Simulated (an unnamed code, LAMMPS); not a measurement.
# How settings change the result for glassy 43SiO2-29B2O3-14K2O-14Al2O3 (mol %) (81 atoms), part 2 of 3

Aim: see how far forces, energy, pressure and gap of glassy 43SiO2-29B2O3-14K2O-14Al2O3 (mol %) (81 atoms) move when the settings change, and what each change costs. A setting counts as converged where the r.m.s. difference of forces stays under 1 % of the r.m.s. force.

unnamed code; Kohn-Sham DFT, PBE, PAW (set soft_2), plane waves.

The cell: 9 Si, 12 B, 6 K, 6 Al and 48 O. The quench rate of 10 K/ps far exceeds what a furnace or splat quench reaches. The network of bonds at the start is that of the classical potential that made the cell. Only the Γ point is sampled in the main run, in a cell whose shortest periodic width is 10 Å.

So far. Step 4 (Own harder PAW set (930 eV)): Forces differ from the reference by 5.7 meV/Å r.m.s., 0.55 % of their size.

### Step 5. Support functions low

The cell is solved in localised support functions.

This step: Kohn-Sham DFT, PBE, PAW (set soft_2), localised support functions (low) (unnamed code).

input.yaml

```yaml
crystal:
  lattice:
    - [10.22834, 0.0, 0.0]
    - [0.0, 10.22834, 0.0]
    - [0.0, 0.0, 10.22834]
  atoms:
    [... the 81 atom lines of step 3 ...]
kpoints:
  mp_grid: { grid: [1, 1, 1] }
hamiltonian:
  xc: pbe
scf:
  occupations: { method: gaussian, width: 0.025 }
  eigensolver: { kind: { support_functions: { accuracy: low } } }
  max_iter: 150
output:
  forces: true
  stress: true
  populations: true
  dos:
    method: { smearing: { sigma: 0.15 } }
    de: 0.1
    projected: { site_lists: { Al: [Al], B: [B], K: [K], O: [O], Si: [Si] } }
  eigenvalues: true
```

The run is started by

```console
$ dft run input.yaml --threads 4 --pin off --max-ram 8192MiB --backend cpu --events-out ev --progress --plain --runs-dir out
```

Numbers of over 12 decimals in the logs are rounded to 6 here.

The log of the run:

```text
Warning: scf.eigensolver.kind.support_functions: disabling space-group detection — the functions' gradient is summed over unrotated k-points, so no spatial operation reduces the k-mesh or symmetrises the density; time reversal is kept, so that k and −k are solved as one point where they differ and the mesh holds both, and exact exchange and, on two spinor components, a DFT+U term hold to it where the run has them: [...]
settings of this run that can trade accuracy for cost: scf.eigensolver.kind.support_functions; scf.eigensolver.kind.support_functions.accuracy: low [...]
[...]
Crystal: 81 atoms, lattice volume = 1070.078 Å³
Basis set: ecut = 420 eV, 20863 PW (Γ), exchange–correlation on 150×150×150 points (8 copies of the dense FFT grid, shifted against one another)
Bands: 260, of which v1, the nominal top of the filled ones, is band 216 counted from 1 (215 counted from 0)
Symmetry: 1 space group operations
k-points: 1
[...]
SCF iter   1: F=—  HF=-47352.196403 eV  |F-HF|=—  |Δ(HF+E_count)|=         —  Δρ=9.65e-2  dr2=1.06e2  ethr=1.00e-1
[...]
SCF iter  11: F=—  HF=-47361.639908 eV  |F-HF|=—  |Δ(HF+E_count)|=   3.52e-3  Δρ=4.37e-5  dr2=2.83e-5  ethr=3.50e-8  κ⁻¹=1.4e-5(r=7)
SCF iter  12: F=-47361.644819 eV  HF=-47361.644823 eV  |F-HF|=4.19e-6  |Δ(HF+E_count)|=   4.92e-3  Δρ=3.13e-5  dr2=1.18e-5  ethr=6.54e-9
SCF 1 converged in 12 iterations: F = -47361.671917 eV  dr2 = 1.18e-5
[...]
output.dos: on the support functions the solved levels are converged up to 4.810 eV from the Fermi level, so that the curves end at 3.963 eV, below the run's highest bands: a larger scf.n_extra_bands or scf.max_iter (beside forces or a stress its default or more) can extend them
SCF converged after 12 iterations
Stability not checked: this state was not tested for a lower state beside it, because the mixer in use, unlike msr1, does not test its closes by its own steps (another_mixer; see scf.mixing.algorithm and scf.lower_state_search)
Free energy (F): -47361.671917 eV
[...]
Internal energy: -47361.671917 eV  (E = F + TS)
E sigma→0 (E₀):  -47361.671917 eV
Fermi energy:    5.346858 eV
[...]
Σ components = -47361.671917   (vs F -47361.671917, Δ=0.00e0)
--- Forces (eV/Å), atoms counted from 1 ---
  atom   1  Si    -1.23310435     1.45372618     0.86621535
  atom   2  Si     1.65047588     1.60313642    -1.97014235
  atom   3  Si     0.58368017    -0.78836118    -0.89009012
  atom   4  Si     0.66021534    -0.82516333    -1.49013361
[...]
atom  81  O     -1.25927087     0.19007910     0.21360660
  max |Σ_I F_I| component: 2.83e-3 eV/Å
--- Stress (GPa, compression-positive) ---
       -0.894297       0.785028       1.895911
        0.785022      -0.210204       2.436780
        1.895911       2.436781      -2.158714
  P = ⅓ Tr σ = -1.0877 GPa (-10.877 kbar)
--- Band table (eV) ---
[...]
--- Löwdin populations: 81 sites ---
  site symbol       q [e]
     0     Si      2.2829
     1     Si      2.2489
     2     Si      2.2503
[...]
80      O      6.6116
  spilling = 0.009626 (of n_electrons = 432.000000)
[...]
```

It took 1.9 min on 4 threads of Arm Neoverse V2, shared host; peak memory 2.6 GiB.

The program notes that the band table was not solved further than the SCF left it and it switched symmetry off.

Keys that differ from the reference: support_functions.accuracy = "low" and scf.max_iter = 150.

Forces differ from the reference by 1.0 meV/Å r.m.s., 0.100 % of their size, well within a tolerance of 1 %; the energy by -4.9 meV/atom.

### Step 6. K-mesh 2×2×2

A denser mesh tests the sampling of the Brillouin zone.

This step: Kohn-Sham DFT, PBE, PAW (set soft_2), plane waves (unnamed code).

input.yaml, the sections that differ from step 5:

```yaml
kpoints:
  mp_grid: { grid: [2, 2, 2] }
scf:
  occupations: { method: gaussian, width: 0.025 }
# crystal, hamiltonian, output: as in step 5
```

The log of the run:

```text
[...]
Crystal: 81 atoms, lattice volume = 1070.078 Å³
Basis set: ecut = 420 eV, 20863 PW (Γ), exchange–correlation on 144×144×144 points (8 copies of the dense FFT grid, shifted against one another)
Bands: 297, of which v1, the nominal top of the filled ones, is band 216 counted from 1 (215 counted from 0)
Symmetry: 1 space group operations
[...]
k-points: 8
[...]
SCF iter   1: F=—  HF=-47361.363480 eV  |F-HF|=—  |Δ(HF+E_count)|=         —  Δρ=2.63e-3  dr2=6.84e-2  ethr=1.77e-3  ⟨swp⟩=7.0  Hψ=11576  notcnv=0  defer=464
[...]
SCF iter   8: F=—  HF=-47361.374483 eV  |F-HF|=—  |Δ(HF+E_count)|=   1.04e-6  Δρ=4.29e-6  dr2=1.99e-7  ethr=4.66e-10  ⟨swp⟩=2.0  Hψ=3202  notcnv=0  defer=614
SCF iter   9: F=-47361.374483 eV  HF=-47361.374483 eV  |F-HF|=1.56e-8  |Δ(HF+E_count)|=   9.55e-8  Δρ=2.46e-6  dr2=5.32e-8  ethr=2.31e-11  ⟨swp⟩=16.4  Hψ=15331  notcnv=0
SCF 1 converged in 9 iterations: F = -47361.374483 eV  dr2 = 5.32e-8
[...]
SCF converged after 9 iterations
Free energy (F): -47361.374483 eV
[...]
Internal energy: -47361.374483 eV  (E = F + TS)
E sigma→0 (E₀):  -47361.374483 eV
Fermi energy:    5.344974 eV
[...]
Σ components = -47361.374483   (vs F -47361.374483, Δ=0.00e0)
--- Forces (eV/Å), atoms counted from 1 ---
  atom   1  Si    -1.22826107     1.44961788     0.85795974
  atom   2  Si     1.64432446     1.60469598    -1.96632055
  atom   3  Si     0.57649524    -0.79058823    -0.89147368
  atom   4  Si     0.65557838    -0.81568759    -1.48899633
[...]
atom  81  O     -1.25865217     0.18419432     0.21166131
  max |Σ_I F_I| component: 1.01e-4 eV/Å
--- Stress (GPa, compression-positive) ---
       -0.903406       0.777620       1.895154
        0.777611      -0.233128       2.428956
        1.895154       2.428959      -2.158741
  P = ⅓ Tr σ = -1.0984 GPa (-10.984 kbar)
--- Band table (eV; the first three rows and the last of 8) ---
[...]
--- Löwdin populations: 81 sites ---
  site symbol       q [e]
     0     Si      2.2816
     1     Si      2.2484
     2     Si      2.2496
[...]
80      O      6.6119
  spilling = 0.009585 (of n_electrons = 432.000000)
```

Run time: 1.7 min. Hardware: 4 threads; peak memory 6.3 GiB.

Forces differ from the reference by 5.7 meV/Å r.m.s., 0.55 % of their size, within a tolerance of 1 %; the energy by -1.2 meV/atom and the gap by +0.0056 eV.

### Step 7. Cutoff 600 eV

A higher cutoff tests whether the basis of the reference is converged. It goes from 420 to 600 eV.

Changes to input.yaml since step 6:

```diff
@@ -8,3 +8,3 @@
 kpoints:
-  mp_grid: { grid: [2, 2, 2] }
+  mp_grid: { grid: [1, 1, 1] }
 hamiltonian:
@@ -22 +22,3 @@
   eigenvalues: true
+basis:
+  ecutwfc: "600 eV"
```

The log of the run:

```text
[...]
Crystal: 81 atoms, lattice volume = 1070.078 Å³
Basis set: ecut = 600 eV, 35729 PW (Γ), exchange–correlation on 180×180×180 points (8 copies of the dense FFT grid, shifted against one another)
Bands: 297, of which v1, the nominal top of the filled ones, is band 216 counted from 1 (215 counted from 0)
Symmetry: 1 space group operations
[...]
k-points: 1
[...]
SCF iter   1: F=—  HF=-47361.580593 eV  |F-HF|=—  |Δ(HF+E_count)|=         —  Δρ=2.73e-3  dr2=7.01e-2  ethr=1.77e-3  ⟨swp⟩=7.0  Hψ=1448  notcnv=0  defer=56
[...]
SCF iter   8: F=—  HF=-47361.586971 eV  |F-HF|=—  |Δ(HF+E_count)|=   1.16e-6  Δρ=5.13e-6  dr2=2.51e-7  ethr=3.88e-10  ⟨swp⟩=2.0  Hψ=400  notcnv=0  defer=77
SCF iter   9: F=-47361.586971 eV  HF=-47361.586971 eV  |F-HF|=2.98e-9  |Δ(HF+E_count)|=   5.86e-8  Δρ=2.23e-6  dr2=4.59e-8  ethr=2.31e-11  ⟨swp⟩=16.0  Hψ=1860  notcnv=0
SCF 1 converged in 9 iterations: F = -47361.586971 eV  dr2 = 4.59e-8
[...]
SCF converged after 9 iterations
Free energy (F): -47361.586971 eV
[...]
Internal energy: -47361.586971 eV  (E = F + TS)
E sigma→0 (E₀):  -47361.586971 eV
Fermi energy:    5.347110 eV
[...]
Σ components = -47361.586971   (vs F -47361.586971, Δ=0.00e0)
--- Forces (eV/Å), atoms counted from 1 ---
  atom   1  Si    -1.23317697     1.45306341     0.86631515
  atom   2  Si     1.64936753     1.60363559    -1.97008199
  atom   3  Si     0.58311906    -0.78902389    -0.88995142
  atom   4  Si     0.65998020    -0.82436821    -1.48972082
[...]
atom  81  O     -1.25861584     0.19046665     0.21401648
  max |Σ_I F_I| component: 6.55e-5 eV/Å
--- Stress (GPa, compression-positive) ---
       -0.894380       0.783946       1.894250
        0.783937      -0.209834       2.435521
        1.894250       2.435524      -2.157995
  P = ⅓ Tr σ = -1.0874 GPa (-10.874 kbar)
--- Band table (eV) ---
[...]
--- Löwdin populations: 81 sites ---
  site symbol       q [e]
     0     Si      2.2831
     1     Si      2.2491
     2     Si      2.2506
[...]
80      O      6.6114
  spilling = 0.009634 (of n_electrons = 432.000000)
```

Wall time 20 s (4 threads); peak memory 2 GiB; 75 s of CPU time.

Forces differ from the reference by 0.84 meV/Å r.m.s., 0.081 % of their size, well within a tolerance of 1 %; the energy by -3.8 meV/atom.

### Step 8. With basis.ecutwfc = "600 eV" and hamiltonian.dispersion = "d3bjatm"

Changed here: basis.ecutwfc = "600 eV" and hamiltonian.dispersion = "d3bjatm".

This step: Kohn-Sham DFT, PBE+D3(BJ) with three-body term, PAW (set soft_2), plane waves (unnamed code).

Changes to input.yaml since step 7:

```diff
@@ -11,2 +11,3 @@
   xc: pbe
+  dispersion: d3bjatm
 scf:
@@ -16,3 +17,3 @@
   stress: true
-  populations: true
+  populations: intrinsic
   dos:
```

The log of the run:

```text
[...]
Crystal: 81 atoms, lattice volume = 1070.078 Å³
Basis set: ecut = 600 eV, 35729 PW (Γ), exchange–correlation on 180×180×180 points (8 copies of the dense FFT grid, shifted against one another)
Bands: 297, of which v1, the nominal top of the filled ones, is band 216 counted from 1 (215 counted from 0)
Symmetry: 1 space group operations
[...]
k-points: 1
[...]
SCF iter   1: F=—  HF=-47371.635988 eV  |F-HF|=—  |Δ(HF+E_count)|=         —  Δρ=2.73e-3  dr2=7.01e-2  ethr=1.77e-3  ⟨swp⟩=7.0  Hψ=1448  notcnv=0  defer=56
[...]
SCF iter   8: F=—  HF=-47371.642366 eV  |F-HF|=—  |Δ(HF+E_count)|=   1.16e-6  Δρ=5.13e-6  dr2=2.51e-7  ethr=3.88e-10  ⟨swp⟩=2.0  Hψ=400  notcnv=0  defer=77
SCF iter   9: F=-47371.642366 eV  HF=-47371.642366 eV  |F-HF|=2.98e-9  |Δ(HF+E_count)|=   5.86e-8  Δρ=2.23e-6  dr2=4.59e-8  ethr=2.31e-11  ⟨swp⟩=16.0  Hψ=1860  notcnv=0
SCF 1 converged in 9 iterations: F = -47371.642366 eV  dr2 = 4.59e-8
[...]
SCF converged after 9 iterations
Free energy (F): -47371.642366 eV
[...]
Internal energy: -47371.642366 eV  (E = F + TS)
E sigma→0 (E₀):  -47371.642366 eV
Fermi energy:    5.347110 eV
[...]
Σ components = -47371.642366   (vs F -47371.642366, Δ=0.00e0)
--- Forces (eV/Å), atoms counted from 1 ---
  atom   1  Si    -1.22821858     1.47286068     0.86853094
  atom   2  Si     1.63670182     1.61411903    -1.97413935
  atom   3  Si     0.58219491    -0.78782251    -0.88990655
  atom   4  Si     0.68135511    -0.82137838    -1.49037004
[...]
atom  81  O     -1.25273139     0.18142767     0.21765736
  max |Σ_I F_I| component: 6.55e-5 eV/Å
--- Stress (GPa, compression-positive) ---
       -2.342483       0.756492       1.868594
        0.756483      -1.670328       2.432437
        1.868594       2.432440      -3.614823
  P = ⅓ Tr σ = -2.5425 GPa (-25.425 kbar)
--- Band table (eV) ---
[...]
--- intrinsic populations: 81 sites ---
  site symbol       q [e]
     0     Si      2.2974
     1     Si      2.2654
     2     Si      2.2665
[...]
80      O      6.6801
  spilling = -0.000000 (of n_electrons = 432.000000)
```

Wall time 20 s (4 threads); peak memory 2 GiB.

Forces differ from the reference by 9.7 meV/Å r.m.s., 0.94 % of their size; the pressure by -1.4 GPa.

### Step 9. The ladder side by side

Each row is set against the plane-wave reference (Kohn-Sham DFT, PBE, PAW (set soft_2), plane waves; r.m.s. force component 1.04 eV/Å). Energies are set beside the reference only for runs with its functional, potentials and electron count. The program adds a Pulay correction for the finite basis to its stress, so pressure follows the cutoff otherwise than in a code without one. Times are for 4 threads of Arm Neoverse V2, shared host. The reference's time includes Bader charges, ELF and grids, which some other runs skip.

| run | Δ force, r.m.s. (meV/Å) | share of r.m.s. force (%) | Δ energy (meV/atom) | Δ pressure (GPa) | Δ gap (eV) | cycles | time | host memory (GiB) |
| --- | --- | --- | --- | --- | --- | --- | --- | --- |
| reference | - | - | - | - | - | 9 | 3 min | 1.3 |
| own harder PAW set (930 eV) | 5.72 | 0.552 | - | -0.0064 | 0.0037 | 12 | 45 s | 4.0 |
| support functions low | 1.03 | 0.0996 | -4.90 | 0.015 | -1.0e-4 | 12 | 1.9 min | 2.6 |
| k-mesh 2×2×2 | 5.66 | 0.546 | -1.22 | 0.0043 | 0.0056 | 9 | 1.7 min | 6.3 |
| cutoff 600 eV | 0.838 | 0.0809 | -3.85 | 0.0153 | 6.0e-4 | 9 | 20 s | 2.0 |
| basis.ecutwfc = "600 eV" and hamiltonian.dispersion = "d3bjatm" | 9.73 | 0.939 | - | -1.44 | 6.0e-4 | 9 | 20 s | 2.0 |

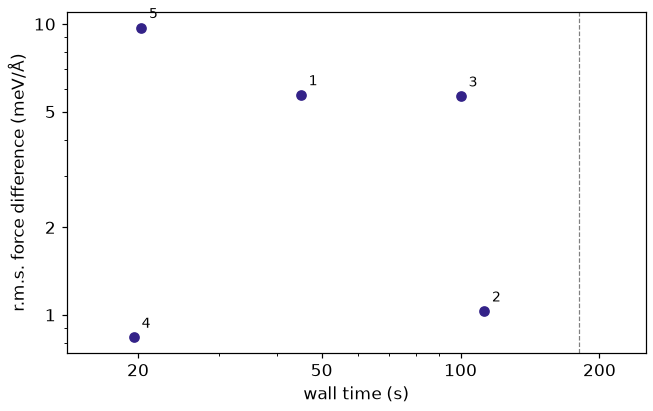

Force difference from the reference against wall time; the dashed line marks the reference's time. Points: 1 own harder PAW set (930 eV); 2 support functions low; 3 k-mesh 2×2×2; 4 cutoff 600 eV; 5 basis.ecutwfc = "600 eV" and hamiltonian.dispersion = "d3bjatm".

(Part 2 of 3 ends here.)

[Logs are printed without paths, hosts, clocks, repeated set-up lines and the standing remarks that a program may print on its own settings, such as how far it seeks lower states.]

[Hosts, paths, dates, database ids (printed as entryN), source tags and the programs' standing remarks are cut or masked in the printed files.]
